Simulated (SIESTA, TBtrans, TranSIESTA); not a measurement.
# Green-function transport: 2 W atoms in a Ga chain, part 3 of 4

Wanted: T(E) and the current-voltage curve of 2 W atoms in a Ga chain. The current runs along the third cell vector; the first and last atoms are layers of the leads.

SIESTA 5.4.2, TranSIESTA 5.4.2 and TBtrans 5.4.2; PBEsol, numerical atomic orbitals (DZP), PseudoDojo norm-conserving files converted to PSML; Green functions with half-infinite leads (the session's first sound run).

So far, transmission at the Fermi level: step 4 (transmission at zero bias) 2.90. Also open channels of the lead: step 4 3.00.

## Step 6: Transmission and current under bias, case first run, bias 0.1 V

This step: PBEsol, numerical atomic orbitals (DZP), PseudoDojo norm-conserving files converted to PSML; open system by non-equilibrium Green functions (TBtrans 5.4.2).

The transmission is formed anew from the Hamiltonian under bias, and the current is its integral weighted by the difference of the leads' Fermi functions.

Input file TBT.fdf:

```
TS.Voltage 0.1 eV
%block TBT.k
  1 0 0 0.0
  0 1 0 0.0
  0 0 1 0.0
%endblock TBT.k
%block TBT.Contour.line
  from -2.0125 eV to 2.0125 eV
  delta 0.025 eV
  method mid-rule
%endblock TBT.Contour.line
TBT.T.Bulk true
TBT.DOS.Gf true
TBT.T.Eig 3
TBT.Elecs.Eta 0.0001 eV
TBT.DOS.A true
TBT.Current.Orb true
%include DEV.fdf
```

Launch:

```bash
$ OMP_NUM_THREADS=1 mpirun -n 4 tbtrans TBT.fdf > main.tbt0.1.out
```

What it wrote:

```text
[set-up: chosen lines alone; mixer, timer, moment and ruler lines and repeats of a warning are left out throughout]
                           *  WELCOME TO TBtrans  *
reinit: Reading from file TBT.fdf
reinit: System Label: DEV
tbt: Number of transport k-points = 1
tbt: Electronic temperature (reference)             =  300.0000 K
tbt: Voltage                                        =    0.1000 Volts
tbt:           >> Electrodes <<
tbt: >> Left
tbt:   Chemical shift                               =    0.050000 eV
tbt:   Electronic temperature                       =  300.000000 K
tbt:   Electrode self-energy imaginary Eta          =  0.1000E-03 eV
tbt: >> Right
tbt:   Chemical shift                               =   -0.050000 eV
tbt:   Electronic temperature                       =  300.000000 K
tbt:   Electrode self-energy imaginary Eta          =  0.1000E-03 eV
ts:              >> TBtrans contour <<
 Left principal cell is extending out with 64 elements:
    Atom 3 connects with atom 1
    Orbital 52 connects with orbital 16
    Hamiltonian value: |H(52,124)|@R=2 =  0.933E-12 eV
    Overlap          :  S(52,124)|@R=2 =   0.00
 Right principal cell is extending out with 64 elements:
    Atom 1 connects with atom 3
    Orbital 16 connects with orbital 52
    Hamiltonian value: |H(16,214)|@R=-2 =  0.933E-12 eV
    Overlap          :  S(16,214)|@R=-2 =   0.00
Region (6): [A]-device
  [ 4 -- 9 ]
  [ 1 -- 3 ]
  [ 4 -- 6 ]
  [ 10 -- 12 ]
  [ 7 -- 9 ]
Region (2): [TRI] device region
tbt: [memory] sum of electrode and sparse: 1.102 MB
tbt: Estimated file size of DEV.TBT.nc: 6.051 MB
[...]
Currents (ensure entire Fermi function window):
Left -> Right, V [V] / I [A]: 0.100000     V / 0.111260E-04 A
Left -> Right, V [V] / P [W]: 0.100000     V / -.550561E-06 W
```

Elapsed: 1.7 s, on 4 MPI ranks of Arm Neoverse V1, shared host; peak memory 0.19 GiB.

Numbers from this step:

* transmission at the Fermi level: 2.877
* current: 2.23e-5 A, both spins

One spin; bias 0.1 V; set to 0 where a lead has no channel. Transmission against energy, zero at the mean Fermi level:

| energy (eV) | transmission |
| --- | --- |
| -2.000 | 0.755 |
| -1.800 | 0.806 |
| -1.600 | 0.914 |
| -1.575 | 0.933 |
| -1.400 | 0 |
| -1.200 | 0.752 |
| -1.000 | 0.824 |
| -0.800 | 0.867 |
| -0.600 | 0.901 |
| -0.400 | 0.930 |
| -0.200 | 0.970 |
| 0.000 | 2.88 |
| 0.200 | 2.91 |
| 0.400 | 2.94 |
| 0.600 | 2.97 |
| 0.725 | 2.98 |
| 0.800 | 2.97 |
| 1.000 | 2.25 |
| 1.200 | 2.57 |
| 1.250 | 2.59 |
| 1.400 | 2.50 |
| 1.600 | 2.26 |
| 1.800 | 1.99 |
| 2.000 | 1.73 |

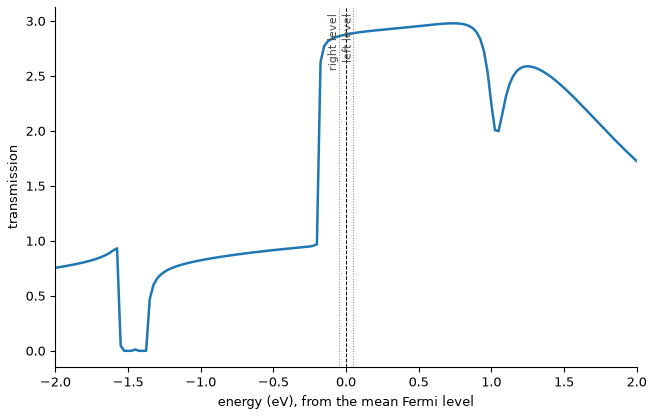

Transmission against energy.

The current is 22.3 μA for both spins, so I/V is 2.87 G0. TBtrans prints one spin, half of that. By hand: Landauer's sum over the window from -0.05 to 0.05 eV: T at five even points is 2.86, 2.87, 2.88, 2.88, 2.89, Simpson's rule gives a mean of 2.88, and I ≈ 77.48 µS × 2.88 × 0.1 V = 22.3 μA, with sharp Fermi edges.

## Step 7: The open system under bias, case first run, bias 0.2 V

This step: PBEsol, numerical atomic orbitals (DZP), PseudoDojo norm-conserving files converted to PSML; open system by non-equilibrium Green functions (TranSIESTA 5.4.2).

The bias moves on to 0.2 V from the last converged density.

Input file DEV.fdf:

```
SystemLabel DEV
NumberOfAtoms 12
NumberOfSpecies 2
%block ChemicalSpeciesLabel
  1 31 Ga
  2 74 W
%endblock ChemicalSpeciesLabel
LatticeConstant 1.0 Ang
%block LatticeVectors
  9.000000 0.000000 0.000000
  0.000000 9.000000 0.000000
  0.000000 0.000000 29.901000
%endblock LatticeVectors
AtomicCoordinatesFormat Ang
%block AtomicCoordinatesAndAtomicSpecies
  4.500000 4.500000 1.275000 1
  4.500000 4.500000 3.825000 1
  4.500000 4.500000 6.375000 1
  4.500000 4.500000 8.925000 1
  4.500000 4.500000 11.475000 1
  4.500000 4.500000 13.825500 2
  4.500000 4.500000 16.075500 2
  4.500000 4.500000 18.426000 1
  4.500000 4.500000 20.976000 1
  4.500000 4.500000 23.526000 1
  4.500000 4.500000 26.076000 1
  4.500000 4.500000 28.626000 1
%endblock AtomicCoordinatesAndAtomicSpecies
XC.Functional GGA
XC.Authors PBEsol
PAO.BasisSize DZP
PAO.EnergyShift 0.01 Ry
PAO.SplitNorm 0.15
Mesh.Cutoff 300 Ry
ElectronicTemperature 300 K
Spin non-polarized
MaxSCFIterations 120
SCF.MustConverge true
SCF.DM.Tolerance 0.002
SCF.H.Tolerance 0.03 eV
TS.SCF.DM.Tolerance 0.0001
TS.SCF.H.Tolerance 3.675e-04 Ry
SCF.Mixer.Method Pulay
SCF.Mixer.Weight 0.1
SCF.Mixer.History 4
WriteMullikenPop 1
%block kgrid.MonkhorstPack
  1 0 0 0.0
  0 1 0 0.0
  0 0 6 0.0
%endblock kgrid.MonkhorstPack
%block TS.Elecs
  Left
  Right
%endblock TS.Elecs
%block TS.Elec.Left
  HS ELEC.TSHS
  DM-init bulk
  chemical-potential Left
  semi-inf-direction -A3
  electrode-position 1
  bulk true
  Eta 0.0001 eV
  Out-of-core true
  tbt.Out-of-core false
%endblock TS.Elec.Left
%block TS.Elec.Right
  HS ELEC.TSHS
  DM-init bulk
  chemical-potential Right
  semi-inf-direction +A3
  electrode-position end -1
  bulk true
  Eta 0.0001 eV
  Out-of-core true
  tbt.Out-of-core false
%endblock TS.Elec.Right
%block TS.ChemPots
  Left
  Right
%endblock TS.ChemPots
%block TS.ChemPot.Left
  mu V/2
  contour.eq
    begin
      C-Left
      T-Left
    end
%endblock TS.ChemPot.Left
%block TS.Contour.C-Left
  part circle
  from -100.0 eV + V/2 to -10 kT + V/2
  points 40
  method g-legendre
%endblock TS.Contour.C-Left
%block TS.Contour.T-Left
  part tail
  from prev to inf
  points 10
  method g-fermi
%endblock TS.Contour.T-Left
%block TS.ChemPot.Right
  mu -V/2
  contour.eq
    begin
      C-Right
      T-Right
    end
%endblock TS.ChemPot.Right
%block TS.Contour.C-Right
  part circle
  from -100.0 eV - V/2 to -10 kT - V/2
  points 40
  method g-legendre
%endblock TS.Contour.C-Right
%block TS.Contour.T-Right
  part tail
  from prev to inf
  points 10
  method g-fermi
%endblock TS.Contour.T-Right
TS.Elecs.Neglect.Principal true
TS.Contours.Eq.Pole 2.5 eV
%block TS.Contours.nEq
  neq
%endblock TS.Contours.nEq
%block TS.Contour.nEq.neq
  part line
  from -|V|/2 - 5 kT to |V|/2 + 5 kT
  delta 0.02 eV
  method mid-rule
%endblock TS.Contour.nEq.neq
SaveElectrostaticPotential true
DM.UseSaveDM true
SolutionMethod transiesta
TS.Voltage 0.2 eV
TS.SCF.dQ.Converge false
TS.Contours.nEq.Eta 0.005 eV
```

Launch:

```bash
$ OMP_NUM_THREADS=1 mpirun -n 4 siesta DEV.fdf > main.scf0.2.out
```

What it wrote:

```text
[...]
initatomlists: Number of atoms, orbitals, and projectors:     12   218   244
siesta: k-grid: Number of k-points = 4
ts: Voltage                                         =    0.2000 Volts
Attempting to read DM, EDM from TSDE file... Succeeded...
InitMesh: MESH = 96 x 96 x 320 = 2949120
[...]
iscf     Eharris(eV)        E_KS(eV)     FreeEng(eV)     dDmax    Ef(eV) dHmax(eV)
[...]
ts-scf:   21   -28879.212654   -28879.213948   -28879.213948  0.000116 -3.780080  0.005363
ts-q:    79.194    38.178     0.787    38.178     0.827 -0.147E-01
[...]
ts-q:    79.194    38.178     0.787    38.178     0.827 -0.147E-01
ts-scf:   24   -28879.214546   -28879.213446   -28879.213446  0.000081 -3.780080  0.000778
[...]
SCF Convergence by DM+H criterion
max |DM_out - DM_in|         :     0.0000812341
max |H_out - H_in|      (eV) :     0.0007782225
     Q(TS) - Q(dev)          :    -0.0147152743
SCF cycle converged after 24 iterations
Total charge                  [Q]  :    157.98528
Excess charge                [dQ]  : -1.47153E-02
siesta:         Total =  -24858.698128
siesta:         Fermi =      -3.780080
dhscf: Vacuum level (max, mean) =    0.086764   -0.007395 eV
Job completed
```

The job ended after 31 s (4 MPI ranks; peak memory 1.2 GiB).

The potential energy less that at 0 V, bias 0.2 V oscillates, so the rows of the table below give means over windows of 2.5 Å about each position, cut where the curve ends. Its maxima inside the range that stand out by 2 % of the span (Å: eV): 6.5: 0.113, 11.6: 0.0288, 15.0: -0.0364, 17.8: 0.0167, 26.0: -0.0828. Its minima: 4.3: 0.0744, 9.1: -0.0870, 13.8: -0.114, 16.1: -0.107, 23.2: -0.112.

Electrostatic, mean over the points within 1.5 Å of the atoms' projections. Table of potential energy less that at 0 V, bias 0.2 V by z; means over each step:

| z (Å) | potential energy less that at 0 V, bias 0.2 V (eV) |
| --- | --- |
| 0.0 | 0.0958 |
| 2.5 | 0.0828 |
| 5.0 | 0.0819 |
| 7.5 | 0.0357 |
| 10.0 | -0.0411 |
| 12.5 | -0.00404 |
| 15.0 | -0.0735 |
| 17.5 | -0.00400 |
| 20.0 | -0.00170 |
| 22.5 | -0.0794 |
| 25.0 | -0.0881 |
| 27.5 | -0.0872 |

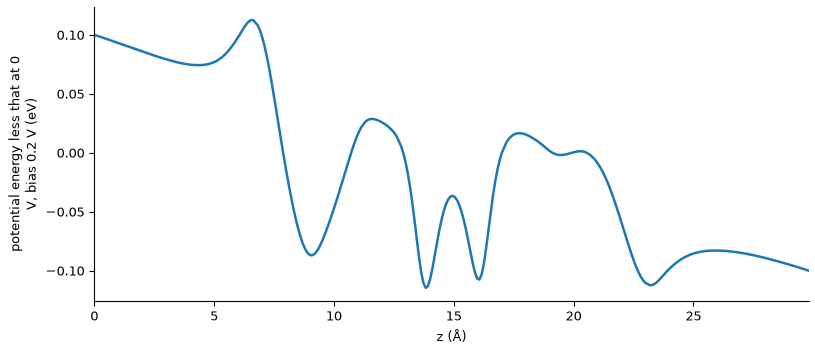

Potential energy less that at 0 V, bias 0.2 V, plotted against z.

The open region is not held to a fixed charge; it ends 0.015 electron under neutrality, which is small. Over a third of the bias falls in the electrode layers or within 2 Å of them; a longer scattering region was not tried.

## Step 8: Transmission and current under bias, case first run, bias 0.2 V

This step: PBEsol, numerical atomic orbitals (DZP), PseudoDojo norm-conserving files converted to PSML; open system by non-equilibrium Green functions (TBtrans 5.4.2).

TBT.fdf, as its differences from that of step 6:

```diff
@@ -1,2 +1,2 @@
-TS.Voltage 0.1 eV
+TS.Voltage 0.2 eV
 %block TBT.k
```

Launch:

```bash
$ OMP_NUM_THREADS=1 mpirun -n 4 tbtrans TBT.fdf > main.tbt0.2.out
```

What it wrote:

```text
[set-up: chosen lines alone; mixer, timer, moment and ruler lines and repeats of a warning are left out throughout]
                           *  WELCOME TO TBtrans  *
reinit: Reading from file TBT.fdf
reinit: System Label: DEV
tbt: Number of transport k-points = 1
tbt: Electronic temperature (reference)             =  300.0000 K
tbt: Voltage                                        =    0.2000 Volts
tbt:           >> Electrodes <<
tbt: >> Left
tbt:   Chemical shift                               =    0.100000 eV
tbt:   Electronic temperature                       =  300.000000 K
[...]
Overlap          :  S(52,124)|@R=2 =   0.00
 Right principal cell is extending out with 64 elements:
    Atom 1 connects with atom 3
    Orbital 16 connects with orbital 52
    Hamiltonian value: |H(16,214)|@R=-2 =  0.933E-12 eV
    Overlap          :  S(16,214)|@R=-2 =   0.00
Region (6): [A]-device
  [ 4 -- 9 ]
  [ 1 -- 3 ]
  [ 4 -- 6 ]
  [ 10 -- 12 ]
  [ 7 -- 9 ]
Region (2): [TRI] device region
tbt: [memory] sum of electrode and sparse: 1.102 MB
tbt: Estimated file size of DEV.TBT.nc: 6.051 MB
[...]
Currents (ensure entire Fermi function window):
Left -> Right, V [V] / I [A]: 0.200000     V / 0.211883E-04 A
Left -> Right, V [V] / P [W]: 0.200000     V / -.200206E-05 W
```

Run time: 1.7 s. Hardware: 4 MPI ranks; peak memory 0.19 GiB.

One spin; bias 0.2 V; set to 0 where a lead has no channel. The transmission by energy, zero at the mean Fermi level:

| energy (eV) | transmission |
| --- | --- |
| -2.000 | 0.762 |
| -1.800 | 0.817 |
| -1.625 | 0.918 |
| -1.600 | 0.0429 |
| -1.425 | 0.735 |
| -1.400 | 0.0213 |
| -1.200 | 0.751 |
| -1.000 | 0.830 |
| -0.800 | 0.873 |
| -0.600 | 0.906 |
| -0.400 | 0.933 |
| -0.200 | 0.959 |
| 0.000 | 2.81 |
| 0.200 | 2.93 |
| 0.400 | 2.95 |
| 0.600 | 2.96 |
| 0.700 | 2.97 |
| 0.800 | 2.95 |
| 1.000 | 1.99 |
| 1.200 | 2.62 |
| 1.225 | 2.62 |
| 1.400 | 2.51 |
| 1.600 | 2.26 |
| 1.800 | 1.97 |
| 2.000 | 1.70 |

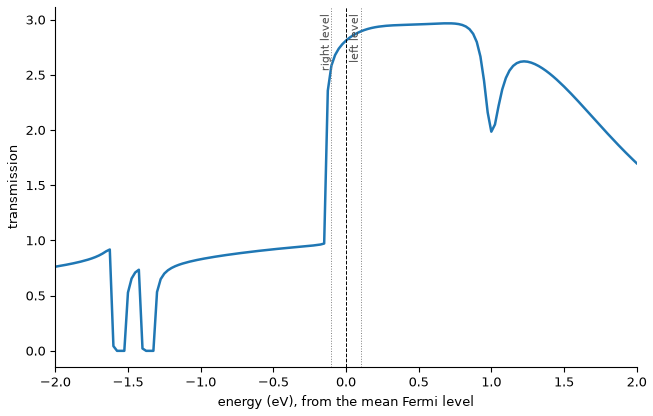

Transmission against energy.

The current is 42.4 μA for both spins, so I/V is 2.73 G0. TBtrans prints one spin, half of that.

## Step 9: The open system under bias, case first run, bias 0.4 V

This step: PBEsol, numerical atomic orbitals (DZP), PseudoDojo norm-conserving files converted to PSML; open system by non-equilibrium Green functions (TranSIESTA 5.4.2).

The bias moves on to 0.4 V from the last converged density.

DEV.fdf, as its differences from that of step 7:

```diff
@@ -135,3 +135,3 @@
 SolutionMethod transiesta
-TS.Voltage 0.2 eV
+TS.Voltage 0.4 eV
 TS.SCF.dQ.Converge false
```

Launch:

```bash
$ OMP_NUM_THREADS=1 mpirun -n 4 siesta DEV.fdf > main.scf0.4.out
```

What it wrote:

```text
[...]
initatomlists: Number of atoms, orbitals, and projectors:     12   218   244
siesta: k-grid: Number of k-points = 4
ts: Voltage                                         =    0.4000 Volts
Attempting to read DM, EDM from TSDE file... Succeeded...
InitMesh: MESH = 96 x 96 x 320 = 2949120
[...]
iscf     Eharris(eV)        E_KS(eV)     FreeEng(eV)     dDmax    Ef(eV) dHmax(eV)
[...]
ts-scf:   36   -28879.110940   -28879.110638   -28879.110638  0.000208 -3.780080  0.006326
ts-q:    79.217    38.178     0.741    38.178     0.818 -0.464E-01
[...]
ts-q:    79.217    38.178     0.741    38.178     0.818 -0.464E-01
ts-scf:   39   -28879.109357   -28879.108870   -28879.108870  0.000045 -3.780080  0.001912
[...]
SCF Convergence by DM+H criterion
max |DM_out - DM_in|         :     0.0000451549
max |H_out - H_in|      (eV) :     0.0019121093
     Q(TS) - Q(dev)          :    -0.0464329882
SCF cycle converged after 39 iterations
Total charge                  [Q]  :    157.95357
Excess charge                [dQ]  : -4.64330E-02
siesta:         Total =  -24858.593551
siesta:         Fermi =      -3.780080
dhscf: Vacuum level (max, mean) =    0.186694   -0.060110 eV
Job completed
```

Wall time 46 s (4 MPI ranks); peak memory 1.1 GiB.

The potential energy less that at 0 V, bias 0.4 V oscillates, so the rows of the table below give means over windows of 2 Å about each position, cut where the curve ends. Its maxima inside the range that stand out by 2 % of the span (Å: eV): 6.5: 0.226, 12.3: -0.0520, 15.0: -0.0958, 17.8: -0.0348, 26.3: -0.168. Its minima: 4.4: 0.132, 9.1: -0.332, 13.8: -0.233, 16.1: -0.222, 23.2: -0.221.

Electrostatic, mean over the points within 1.5 Å of the atoms' projections. Table of potential energy less that at 0 V, bias 0.4 V by z; means over each step:

| z (Å) | potential energy less that at 0 V, bias 0.4 V (eV) |
| --- | --- |
| 0 | 0.192 |
| 2 | 0.166 |
| 4 | 0.136 |
| 6 | 0.185 |
| 8 | -0.103 |
| 10 | -0.225 |
| 12 | -0.0622 |
| 14 | -0.159 |
| 16 | -0.154 |
| 18 | -0.0443 |
| 20 | -0.0755 |
| 22 | -0.164 |
| 24 | -0.199 |
| 26 | -0.170 |
| 28 | -0.177 |

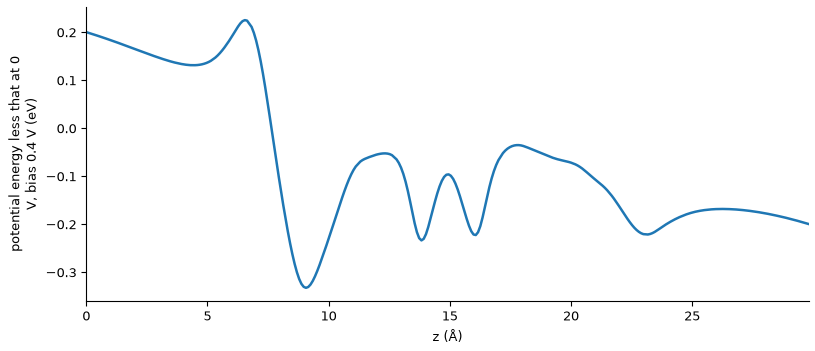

Potential energy less that at 0 V, bias 0.4 V, plotted against z.

The open region is not held to a fixed charge; it ends 0.046 electron under neutrality, which can shift levels. The potential overshoots the leads' levels inside the junction.

## Step 10: Transmission and current under bias, case first run, bias 0.4 V

This step: PBEsol, numerical atomic orbitals (DZP), PseudoDojo norm-conserving files converted to PSML; open system by non-equilibrium Green functions (TBtrans 5.4.2).

TBT.fdf, as its differences from that of step 8:

```diff
@@ -1,2 +1,2 @@
-TS.Voltage 0.2 eV
+TS.Voltage 0.4 eV
 %block TBT.k
```

Launch:

```bash
$ OMP_NUM_THREADS=1 mpirun -n 4 tbtrans TBT.fdf > main.tbt0.4.out
```

What it wrote:

```text
[set-up: chosen lines alone; mixer, timer, moment and ruler lines and repeats of a warning are left out throughout]
                           *  WELCOME TO TBtrans  *
reinit: Reading from file TBT.fdf
reinit: System Label: DEV
tbt: Number of transport k-points = 1
tbt: Electronic temperature (reference)             =  300.0000 K
tbt: Voltage                                        =    0.4000 Volts
tbt:           >> Electrodes <<
tbt: >> Left
tbt:   Chemical shift                               =    0.200000 eV
tbt:   Electronic temperature                       =  300.000000 K
[...]
Overlap          :  S(52,124)|@R=2 =   0.00
 Right principal cell is extending out with 64 elements:
    Atom 1 connects with atom 3
    Orbital 16 connects with orbital 52
    Hamiltonian value: |H(16,214)|@R=-2 =  0.933E-12 eV
    Overlap          :  S(16,214)|@R=-2 =   0.00
Region (6): [A]-device
  [ 4 -- 9 ]
  [ 1 -- 3 ]
  [ 4 -- 6 ]
  [ 10 -- 12 ]
  [ 7 -- 9 ]
Region (2): [TRI] device region
tbt: [memory] sum of electrode and sparse: 1.102 MB
tbt: Estimated file size of DEV.TBT.nc: 6.051 MB
[...]
Currents (ensure entire Fermi function window):
Left -> Right, V [V] / I [A]: 0.400000     V / 0.308967E-04 A
Left -> Right, V [V] / P [W]: 0.400000     V / -.463254E-05 W
```

Run time: 1.6 s. Hardware: 4 MPI ranks; peak memory 0.2 GiB.

One spin; bias 0.4 V; set to 0 where a lead has no channel. Transmission against energy, zero at the mean Fermi level:

| energy (eV) | transmission |
| --- | --- |
| -2.000 | 0.781 |
| -1.800 | 0.854 |
| -1.725 | 0.909 |
| -1.600 | 0.507 |
| -1.400 | 0.767 |
| -1.375 | 0.769 |
| -1.200 | 0.635 |
| -1.000 | 0.850 |
| -0.800 | 0.888 |
| -0.600 | 0.918 |
| -0.400 | 0.942 |
| -0.200 | 0.963 |
| 0.000 | 2.37 |
| 0.200 | 2.97 |
| 0.275 | 2.99 |
| 0.400 | 2.96 |
| 0.600 | 2.93 |
| 0.800 | 2.81 |
| 1.000 | 2.45 |
| 1.150 | 2.68 |
| 1.200 | 2.67 |
| 1.400 | 2.48 |
| 1.600 | 2.16 |
| 1.800 | 1.84 |
| 2.000 | 1.56 |

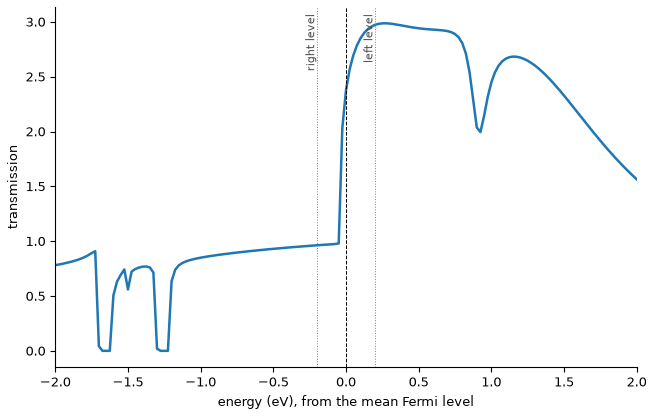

Transmission against energy.

The current is 61.8 μA for both spins, so I/V is 1.99 G0. TBtrans prints one spin, half of that. It rests on the potential of the step before, which overshoots the leads' levels, so it shares that doubt.

## Step 11: Transmission and current under bias, case first run, bias 0.7 V

The self-consistent run for this step, of the same form as before, is left out; it ended after 38 cycles with 0.087 electron out of balance. Its potential overshoots the leads' levels.

TBT.fdf, as its differences from that of step 10:

```diff
@@ -1,2 +1,2 @@
-TS.Voltage 0.4 eV
+TS.Voltage 0.7 eV
 %block TBT.k
```

Launch:

```bash
$ OMP_NUM_THREADS=1 mpirun -n 4 tbtrans TBT.fdf > main.tbt0.7.out
```

What it wrote:

```text
[set-up: chosen lines alone; mixer, timer, moment and ruler lines and repeats of a warning are left out throughout]
                           *  WELCOME TO TBtrans  *
reinit: Reading from file TBT.fdf
reinit: System Label: DEV
tbt: Number of transport k-points = 1
tbt: Electronic temperature (reference)             =  300.0000 K
tbt: Voltage                                        =    0.7000 Volts
tbt:           >> Electrodes <<
tbt: >> Left
tbt:   Chemical shift                               =    0.350000 eV
tbt:   Electronic temperature                       =  300.000000 K
[...]
Overlap          :  S(52,124)|@R=2 =   0.00
 Right principal cell is extending out with 64 elements:
    Atom 1 connects with atom 3
    Orbital 16 connects with orbital 52
    Hamiltonian value: |H(16,214)|@R=-2 =  0.933E-12 eV
    Overlap          :  S(16,214)|@R=-2 =   0.00
Region (6): [A]-device
  [ 4 -- 9 ]
  [ 1 -- 3 ]
  [ 4 -- 6 ]
  [ 10 -- 12 ]
  [ 7 -- 9 ]
Region (2): [TRI] device region
tbt: [memory] sum of electrode and sparse: 1.102 MB
tbt: Estimated file size of DEV.TBT.nc: 6.051 MB
[...]
Currents (ensure entire Fermi function window):
Left -> Right, V [V] / I [A]: 0.700000     V / 0.419170E-04 A
Left -> Right, V [V] / P [W]: 0.700000     V / -.109006E-04 W
```

Elapsed: 1.7 s, on 4 MPI ranks; peak memory 0.2 GiB.

One spin; bias 0.7 V; set to 0 where a lead has no channel. Table of transmission by energy, zero at the mean Fermi level:

| energy (eV) | transmission |
| --- | --- |
| -2.000 | 0.821 |
| -1.875 | 0.905 |
| -1.800 | 0 |
| -1.600 | 0.726 |
| -1.400 | 0.792 |
| -1.325 | 0.799 |
| -1.200 | 0.751 |
| -1.000 | 0.877 |
| -0.800 | 0.914 |
| -0.600 | 0.935 |
| -0.400 | 0.955 |
| -0.200 | 0.971 |
| 0.000 | 0.983 |
| 0.200 | 2.70 |
| 0.400 | 2.78 |
| 0.550 | 2.80 |
| 0.600 | 2.79 |
| 0.800 | 2.07 |
| 1.000 | 2.73 |
| 1.025 | 2.73 |
| 1.200 | 2.61 |
| 1.400 | 2.27 |
| 1.600 | 1.90 |
| 1.800 | 1.59 |
| 2.000 | 1.36 |

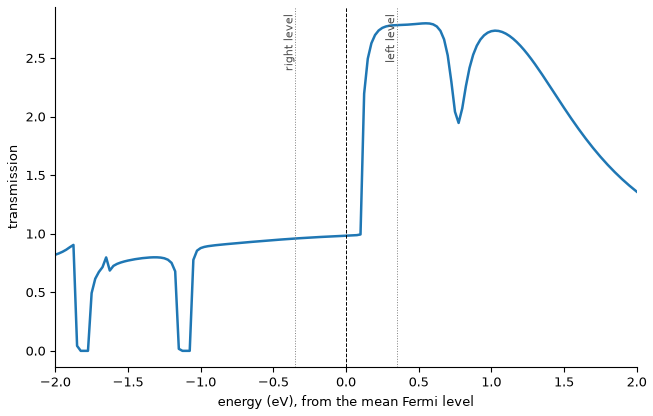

Transmission, plotted against energy.

The current is 83.8 μA for both spins, so I/V is 1.55 G0. TBtrans prints one spin, half of that. It rests on the potential of the step before, which overshoots the leads' levels, so it shares that doubt.

## Step 12: Current against voltage, case first run

This step: PBEsol, numerical atomic orbitals (DZP), PseudoDojo norm-conserving files converted to PSML; open system by non-equilibrium Green functions (SIESTA post-processed).

The currents of all voltages are gathered, beside the estimate that a fixed zero-bias T(E) would give.

Table of current through one cell, both spins by bias:

| bias (V) | self-consistent (μA) | from the zero-bias transmission (μA) |
| --- | --- | --- |
| 0.000 | 0 | 0 |
| 0.100 | 22.3 | 22.4 |
| 0.200 | 42.4 | 44.9 |
| 0.400 | 61.8 | 88.8 |
| 0.700 | 83.8 | 140 |

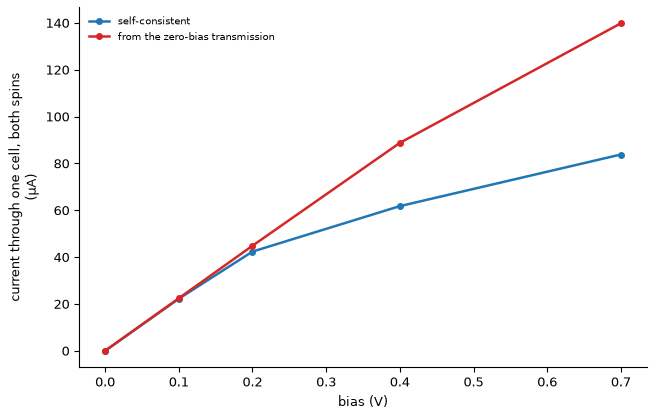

Current through one cell, both spins, plotted against bias.

(Part 3 of 4 ends here.)

[Logs are printed without paths, hosts, clocks, repeated set-up lines and the standing remarks that a program may print on its own settings, such as how far it seeks lower states.]

[Hosts, paths, dates, database ids (printed as entryN), source tags and the programs' standing remarks are cut or masked in the printed files.]

[The hand estimate by Mott's formula is printed only where it lies within 25 % of the full integral.]
